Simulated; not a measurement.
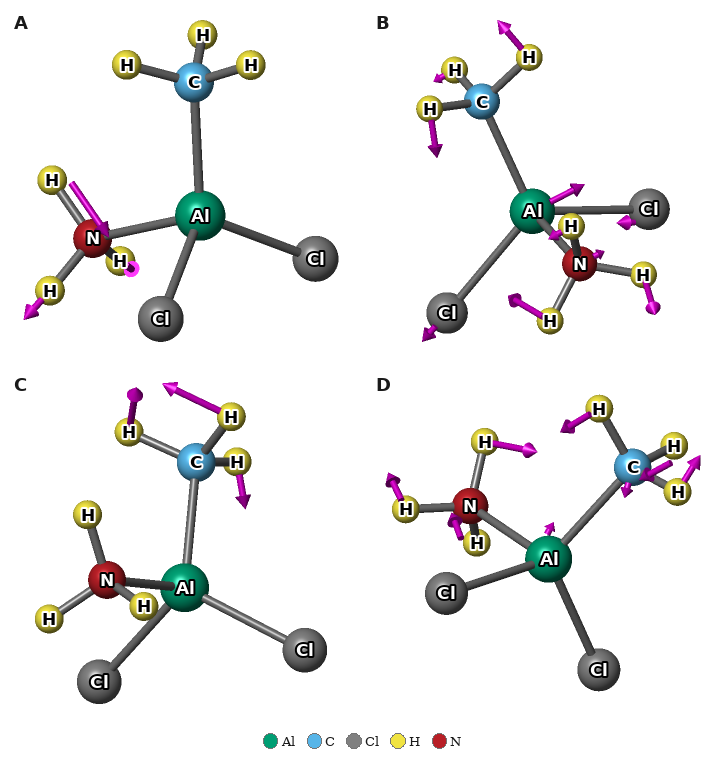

4 normal modes of one molecule or complex, as arrows. Harmonic vibrations computed with RKS PBE0-D4/def2-TZVP at a stationary point of the same level. It is a saddle point of order 1.

**Match the panels to the wavenumbers 496 cm⁻¹, 725 cm⁻¹, 1442 cm⁻¹, 3601 cm⁻¹.**

A: 3601 cm⁻¹, out-of-phase stretching of 2 N–H bonds
B: 496 cm⁻¹
C: 1442 cm⁻¹, H–C–H bending
D: 725 cm⁻¹

The PBE0-D4/def2-TZVP vibrational analysis behind this (11 atoms in its input) took 1.8 min on 8 threads of Arm Neoverse V1. The host was shared, so the time is rough. The program was a development build.
